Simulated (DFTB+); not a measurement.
**Geometry relaxation of C2H6NZn (part 1 of 3)**

C2H6NZn, multiplicity 2, SMILES C[N](C)[Zn], computed with DFTB2, R-SCC (DFTB+ 25.1).

The geometry comes from this level: GFN2-xTB.

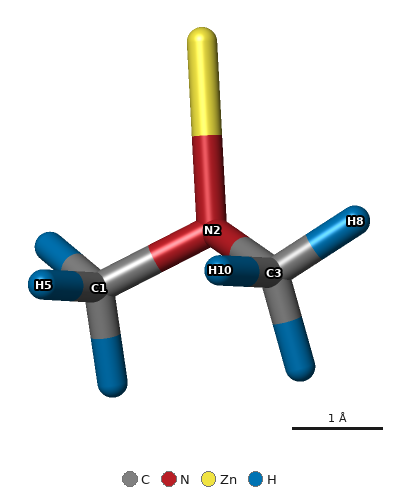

The starting structure (stick view, seen at a tilt; atoms are numbered from 1 in the order of the input). Sticks mark near contacts.

**The input (dftb_in.hsd)**
```
Geometry = GenFormat {
  10 C
  C N Zn H
     1  1     -0.449360      1.118330     -0.015350
     2  2     -0.564110     -0.309190      0.048240
     3  1      0.700300     -0.920830      0.335480
     4  3     -1.544560     -1.152060     -1.612970
     5  4      0.347030      1.461360     -0.696650
     6  4     -1.400450      1.547730     -0.331820
     7  4     -0.211040      1.514610      0.981300
     8  4      0.604910     -2.005490      0.270090
     9  4      1.009310     -0.666480      1.358880
    10  4      1.507970     -0.587990     -0.337200
}

Driver = ConjugateGradient {
  MovedAtoms = 1:-1
  MaxForceComponent = 0.001
  MaxSteps = 100
  AppendGeometries = Yes
}

Hamiltonian = DFTB {
  SCC = Yes
  SlaterKosterFiles = Type2FileNames {
    Prefix = "slakos/"
    Separator = ""
    Suffix = ".spl"
    LowerCaseTypeName = Yes
  }
  MaxAngularMomentum {
    C = "p"
    N = "p"
    Zn = "d"
    H = "s"
  }
  Charge = 0
  Filling = Fermi {
    Temperature [Kelvin] = 300
  }
  SpinPolarisation = Colinear {
    UnpairedElectrons = 1
  }
  SpinConstants {
    ShellResolvedSpin = No
    C = 0.0
    N = 0.0
    Zn = 0.0
    H = 0.0
  }
}

Analysis {
  PrintForces = Yes
}

Options {
  WriteResultsTag = Yes
}

ParserOptions {
  ParserVersion = 14
}
```

Hardware: 1 thread of Intel Xeon (Sapphire Rapids), 32 GiB of memory available, shared host.

Command:
```bash
dftb+ > output.log
```

**Log**
```
|  DFTB+ development version (commit: a23bfb2)

Reading input file 'dftb_in.hsd'
Parser version: 14

--------------------------------------------------------------------------------
Reading SK-files:
./slakos/cc.spl
./slakos/cn.spl
./slakos/czn.spl
./slakos/ch.spl
./slakos/nn.spl
./slakos/nzn.spl
./slakos/nh.spl
./slakos/znzn.spl
./slakos/znh.spl
./slakos/hh.spl
Done.
WARNING!
-> This driver is deprecated and will be removed in future versions.
Please use the GeometryOptimisation driver instead.
Path: dftbplusinput/Driver/ConjugateGradient
Line: 16-21 (File: dftb_in.hsd)

Processed input in HSD format written to 'dftb_pin.hsd'

Starting initialization...
--------------------------------------------------------------------------------
OpenMP threads:              1
Chosen random seed:          477462792
Current stacksize:           unlimited
Mode:                        Conjugate gradient relaxation
Self consistent charges:     Yes
SCC-tolerance:                 0.100000E-04
Max. scc iterations:                    100
Shell resolved Hubbard:      No
Spin polarisation:           Yes
Nr. of up electrons:            16.000000
Nr. of down electrons:          15.000000
Periodic boundaries:         No
Electronic solver:           Relatively robust
Mixer:                       Broyden mixer
Mixing parameter:                  0.200000
Nr. of chrg. vec. in memory:            100
Max. SCC-cycles:                        100
Nr. of moved atoms:                      10
Max. nr. of geometry steps:             100
Force tolerance:               0.100000E-02
Electronic temperature:              0.950045E-03 H      0.258520E-01 eV
Initial charges:             Set automatically (system chrg:   0.000E+00)
Included shells:             C:  s, p
                             N:  s, p
                            Zn:  s, p, d
                             H:  s
Spin coupling constants:     C   1(s)-1(s):   0.000000E+00
                             C   1(s)-2(p):   0.000000E+00
                             C   2(p)-1(s):   0.000000E+00
                             C   2(p)-2(p):   0.000000E+00
                             N   1(s)-1(s):   0.000000E+00
                             N   1(s)-2(p):   0.000000E+00
                             N   2(p)-1(s):   0.000000E+00
                             N   2(p)-2(p):   0.000000E+00
                             Zn  1(s)-1(s):   0.000000E+00
                             Zn  1(s)-2(p):   0.000000E+00
                             Zn  1(s)-3(d):   0.000000E+00
                             Zn  2(p)-1(s):   0.000000E+00
                             Zn  2(p)-2(p):   0.000000E+00
                             Zn  2(p)-3(d):   0.000000E+00
                             Zn  3(d)-1(s):   0.000000E+00
                             Zn  3(d)-2(p):   0.000000E+00
                             Zn  3(d)-3(d):   0.000000E+00
                             H   1(s)-1(s):   0.000000E+00
Extra options:
                             Mulliken analysis
Force type                   original

--------------------------------------------------------------------------------

***  Geometry step: 0

 iSCC Total electronic   Diff electronic      SCC error
    1   -0.12494833E+02    0.00000000E+00    0.66108261E+00
    2   -0.12290526E+02   -0.12494833E+02    0.86022794E+00
    3   -0.12510006E+02    0.20430684E+00    0.33929245E+00
    4   -0.12531922E+02   -0.21948043E+00    0.40799097E-01
    5   -0.12532441E+02   -0.21915968E-01    0.37722573E-01
    6   -0.12532459E+02   -0.51842609E-03    0.26379134E-01
    7   -0.12532490E+02   -0.18288011E-04    0.87005012E-02
    8   -0.12532491E+02   -0.31263539E-04    0.28446399E-02
    9   -0.12532491E+02   -0.92739119E-06    0.15799932E-02
   10   -0.12532491E+02    0.26016753E-08    0.24317811E-04
   11   -0.12532491E+02   -0.20883585E-07    0.11793875E-04
   12   -0.12532491E+02   -0.42668091E-11    0.57210209E-05

Total Energy:                      -12.3343724418 H         -335.6354 eV
Extrapolated to 0K:                -12.3343724418 H         -335.6354 eV
Total Mermin free energy:          -12.3343724418 H         -335.6354 eV
Force related energy:              -12.3343724418 H         -335.6354 eV

Maximal force component:             0.224552E-01
Averaged force norm:                 0.128351E-01

--------------------------------------------------------------------------------

***  Geometry step: 1

 iSCC Total electronic   Diff electronic      SCC error
    1   -0.12513245E+02    0.00000000E+00    0.80856330E-01
    2   -0.12513309E+02    0.19246205E-01    0.59400037E-01
    3   -0.12513348E+02   -0.63568363E-04    0.10327206E-01
    4   -0.12513354E+02   -0.39153464E-04    0.21605833E-02
    5   -0.12513357E+02   -0.62750406E-05    0.90437657E-03
    6   -0.12513357E+02   -0.24850312E-05    0.16696032E-03
    7   -0.12513357E+02   -0.90267662E-07    0.12999302E-04
    8   -0.12513357E+02   -0.80241520E-08    0.29491757E-05

Total Energy:                      -12.3384385069 H         -335.7460 eV
Extrapolated to 0K:                -12.3384385069 H         -335.7460 eV
Total Mermin free energy:          -12.3384385069 H         -335.7460 eV
Force related energy:              -12.3384385069 H         -335.7460 eV

Maximal force component:             0.116890E-01
Averaged force norm:                 0.958205E-02

--------------------------------------------------------------------------------

***  Geometry step: 2

 iSCC Total electronic   Diff electronic      SCC error
    1   -0.12514325E+02    0.00000000E+00    0.34958240E-02
    2   -0.12514325E+02   -0.96840449E-03    0.26103295E-02
    3   -0.12514325E+02   -0.12007920E-06    0.38580596E-03
    4   -0.12514325E+02   -0.78370544E-07    0.66594764E-04
    5   -0.12514325E+02   -0.13502582E-07    0.10123367E-04
    6   -0.12514325E+02   -0.39329926E-08    0.51758116E-05

Total Energy:                      -12.3384467157 H         -335.7462 eV
Extrapolated to 0K:                -12.3384467157 H         -335.7462 eV
Total Mermin free energy:          -12.3384467158 H         -335.7462 eV
Force related energy:              -12.3384467158 H         -335.7462 eV

Maximal force component:             0.121756E-01
Averaged force norm:                 0.920068E-02

--------------------------------------------------------------------------------

***  Geometry step: 3

 iSCC Total electronic   Diff electronic      SCC error
    1   -0.12518424E+02    0.00000000E+00    0.64324996E-01
    2   -0.12518451E+02   -0.40987234E-02    0.52692005E-01
    3   -0.12518451E+02   -0.27101676E-04    0.97560408E-02
    4   -0.12518461E+02   -0.23897720E-06    0.11818045E-02
    5   -0.12518461E+02   -0.95863831E-05    0.29729261E-03
    6   -0.12518461E+02   -0.30816754E-06    0.45029457E-04
    7   -0.12518461E+02   -0.30145531E-07    0.38659569E-05

Total Energy:                      -12.3396263499 H         -335.7783 eV
Extrapolated to 0K:                -12.3396263499 H         -335.7783 eV
Total Mermin free energy:          -12.3396263499 H         -335.7783 eV
Force related energy:              -12.3396263499 H         -335.7783 eV

Maximal force component:             0.223848E-01
Averaged force norm:                 0.121876E-01

--------------------------------------------------------------------------------

***  Geometry step: 4

 iSCC Total electronic   Diff electronic      SCC error
    1   -0.12516892E+02    0.00000000E+00    0.25536210E-01
    2   -0.12516894E+02    0.15691308E-02    0.20670460E-01
    3   -0.12516895E+02   -0.21494157E-05    0.20196348E-02
    4   -0.12516896E+02   -0.59431052E-06    0.52452889E-03
    5   -0.12516896E+02   -0.61786366E-06    0.50845621E-04
    6   -0.12516896E+02   -0.71547108E-07    0.21035483E-04
    7   -0.12516896E+02   -0.82481577E-10    0.15848365E-05

Total Energy:                      -12.3400702030 H         -335.7904 eV
Extrapolated to 0K:                -12.3400702030 H         -335.7904 eV
Total Mermin free energy:          -12.3400702030 H         -335.7904 eV
Force related energy:              -12.3400702030 H         -335.7904 eV

Maximal force component:             0.141785E-01
Averaged force norm:                 0.731634E-02

--------------------------------------------------------------------------------

***  Geometry step: 5

 iSCC Total electronic   Diff electronic      SCC error
    1   -0.12537260E+02    0.00000000E+00    0.12145442E-01
    2   -0.12537317E+02   -0.20363935E-01    0.83215763E-02
    3   -0.12537324E+02   -0.57041443E-04    0.77108487E-02
    4   -0.12537324E+02   -0.74040472E-05    0.38257929E-03
    5   -0.12537324E+02   -0.21050102E-06    0.17918523E-03
    6   -0.12537324E+02   -0.24871834E-07    0.14448370E-04
    7   -0.12537324E+02   -0.11106531E-07    0.95517698E-05

Total Energy:                      -12.3408070615 H         -335.8104 eV
Extrapolated to 0K:                -12.3408070615 H         -335.8104 eV
Total Mermin free energy:          -12.3408070615 H         -335.8104 eV
Force related energy:              -12.3408070615 H         -335.8104 eV

Maximal force component:             0.108622E-01
Averaged force norm:                 0.606602E-02

--------------------------------------------------------------------------------

***  Geometry step: 6

 iSCC Total electronic   Diff electronic      SCC error
    1   -0.12531473E+02    0.00000000E+00    0.36784618E-02
    2   -0.12531478E+02    0.58509625E-02    0.24151823E-02
    3   -0.12531479E+02   -0.49140607E-05    0.22153660E-02
    4   -0.12531479E+02   -0.69938236E-06    0.70030788E-04
    5   -0.12531479E+02   -0.16622772E-07    0.39837673E-04
    6   -0.12531479E+02   -0.24921523E-08    0.35078974E-05

Total Energy:                      -12.3409494187 H         -335.8143 eV
Extrapolated to 0K:                -12.3409494187 H         -335.8143 eV
Total Mermin free energy:          -12.3409494187 H         -335.8143 eV
Force related energy:              -12.3409494187 H         -335.8143 eV

Maximal force component:             0.385324E-02
Averaged force norm:                 0.326249E-02

--------------------------------------------------------------------------------

***  Geometry step: 7

 iSCC Total electronic   Diff electronic      SCC error
    1   -0.12533158E+02    0.00000000E+00    0.10483666E-01
    2   -0.12533165E+02   -0.16793196E-02    0.89105406E-02
    3   -0.12533168E+02   -0.70871222E-05    0.42231608E-02
    4   -0.12533168E+02   -0.27695014E-05    0.90925127E-03
    5   -0.12533169E+02   -0.38787095E-06    0.86724750E-04
    6   -0.12533169E+02   -0.10790189E-06    0.44024181E-04
    7   -0.12533169E+02   -0.39717740E-09    0.58192635E-06

Total Energy:                      -12.3411009208 H         -335.8184 eV
Extrapolated to 0K:                -12.3411009208 H         -335.8184 eV
Total Mermin free energy:          -12.3411009208 H         -335.8184 eV
Force related energy:              -12.3411009208 H         -335.8184 eV

Maximal force component:             0.856922E-02
Averaged force norm:                 0.545161E-02

--------------------------------------------------------------------------------

***  Geometry step: 8

 iSCC Total electronic   Diff electronic      SCC error
    1   -0.12532599E+02    0.00000000E+00    0.38222568E-02
    2   -0.12532600E+02    0.56992366E-03    0.32360793E-02
    3   -0.12532600E+02   -0.90072193E-06    0.14731134E-02
    4   -0.12532600E+02   -0.37306483E-06    0.33874922E-03
    5   -0.12532600E+02   -0.48563715E-07    0.24243700E-04
    6   -0.12532600E+02   -0.14886149E-07    0.13143858E-04
    7   -0.12532600E+02   -0.11530865E-09    0.20685735E-06

Total Energy:                      -12.3411767944 H         -335.8205 eV
Extrapolated to 0K:                -12.3411767944 H         -335.8205 eV
Total Mermin free energy:          -12.3411767944 H         -335.8205 eV
Force related energy:              -12.3411767944 H         -335.8205 eV

Maximal force component:             0.418369E-02
Averaged force norm:                 0.325709E-02

--------------------------------------------------------------------------------

***  Geometry step: 9

 iSCC Total electronic   Diff electronic      SCC error
    1   -0.12531991E+02    0.00000000E+00    0.32101687E-02
    2   -0.12531994E+02    0.60941143E-03    0.20703065E-02
    3   -0.12531995E+02   -0.34991012E-05    0.15616589E-02
    4   -0.12531995E+02   -0.74636327E-06    0.22819394E-03
    5   -0.12531995E+02   -0.83744363E-07    0.29246437E-04
    6   -0.12531995E+02   -0.89186525E-08    0.13641855E-04
    7   -0.12531995E+02   -0.12322232E-09    0.40512996E-06

Total Energy:                      -12.3413904160 H         -335.8263 eV
Extrapolated to 0K:                -12.3413904160 H         -335.8263 eV
Total Mermin free energy:          -12.3413904160 H         -335.8263 eV
Force related energy:              -12.3413904160 H         -335.8263 eV

Maximal force component:             0.338078E-02
Averaged force norm:                 0.198947E-02

--------------------------------------------------------------------------------

***  Geometry step: 10

 iSCC Total electronic   Diff electronic      SCC error
    1   -0.12530510E+02    0.00000000E+00    0.50890309E-02
    2   -0.12530520E+02    0.14846432E-02    0.32212437E-02
    3   -0.12530523E+02   -0.10071563E-04    0.23316606E-02
    4   -0.12530523E+02   -0.22077390E-05    0.36138695E-03
    5   -0.12530523E+02   -0.22438329E-06    0.63078856E-04
    6   -0.12530523E+02   -0.21947315E-07    0.21688719E-04
    7   -0.12530523E+02   -0.71248785E-09    0.67384841E-06

Total Energy:                      -12.3411669678 H         -335.8202 eV
Extrapolated to 0K:                -12.3411669678 H         -335.8202 eV
Total Mermin free energy:          -12.3411669678 H         -335.8202 eV
Force related energy:              -12.3411669678 H         -335.8202 eV

Maximal force component:             0.824098E-02
Averaged force norm:                 0.569460E-02

--------------------------------------------------------------------------------

***  Geometry step: 11

 iSCC Total electronic   Diff electronic      SCC error
    1   -0.12531761E+02    0.00000000E+00    0.41481058E-02
    2   -0.12531768E+02   -0.12387070E-02    0.26144201E-02
    3   -0.12531770E+02   -0.69298043E-05    0.19015981E-02
    4   -0.12531770E+02   -0.14725696E-05    0.29482998E-03
    5   -0.12531770E+02   -0.15245745E-06    0.64320065E-04
    6   -0.12531770E+02   -0.15386618E-07    0.18420868E-04
    7   -0.12531770E+02   -0.36461323E-09    0.55465482E-06

Total Energy:                      -12.3414024977 H         -335.8266 eV
Extrapolated to 0K:                -12.3414024977 H         -335.8266 eV
Total Mermin free energy:          -12.3414024977 H         -335.8266 eV
Force related energy:              -12.3414024977 H         -335.8266 eV

Maximal force component:             0.427723E-02
Averaged force norm:                 0.235031E-02

--------------------------------------------------------------------------------

***  Geometry step: 12

 iSCC Total electronic   Diff electronic      SCC error
    1   -0.12529377E+02    0.00000000E+00    0.10229123E-01
    2   -0.12529378E+02    0.23930029E-02    0.76445639E-02
    3   -0.12529378E+02   -0.70689134E-06    0.11097194E-02
    4   -0.12529378E+02   -0.36124077E-06    0.16360739E-03
    5   -0.12529378E+02   -0.10516022E-06    0.28151085E-04
    6   -0.12529378E+02   -0.15558699E-07    0.98400299E-05

Total Energy:                      -12.3416059907 H         -335.8322 eV
Extrapolated to 0K:                -12.3416059907 H         -335.8322 eV
Total Mermin free energy:          -12.3416059907 H         -335.8322 eV
Force related energy:              -12.3416059907 H         -335.8322 eV

Maximal force component:             0.394343E-02
Averaged force norm:                 0.324503E-02

--------------------------------------------------------------------------------

***  Geometry step: 13

 iSCC Total electronic   Diff electronic      SCC error
    1   -0.12524645E+02    0.00000000E+00    0.17397713E-01
    2   -0.12524647E+02    0.47336747E-02    0.12705979E-01
    3   -0.12524648E+02   -0.28777159E-05    0.22374865E-02
    4   -0.12524649E+02   -0.96405653E-06    0.29318250E-03
    5   -0.12524649E+02   -0.46763842E-06    0.58425466E-04
    6   -0.12524649E+02   -0.41658716E-07    0.15762228E-04
    7   -0.12524649E+02   -0.83942098E-09    0.92915200E-06

Total Energy:                      -12.3413045406 H         -335.8240 eV
Extrapolated to 0K:                -12.3413045406 H         -335.8240 eV
Total Mermin free energy:          -12.3413045406 H         -335.8240 eV
Force related energy:              -12.3413045406 H         -335.8240 eV

Maximal force component:             0.126567E-01
Averaged force norm:                 0.888435E-02

--------------------------------------------------------------------------------

***  Geometry step: 14
```

Time and hardware: the DFTB+ run behind this (10 atoms in its input) took 0.48 s (wall time) on one thread of Intel Xeon Platinum 8488C (Sapphire Rapids). The machine was shared, so the time is rough.
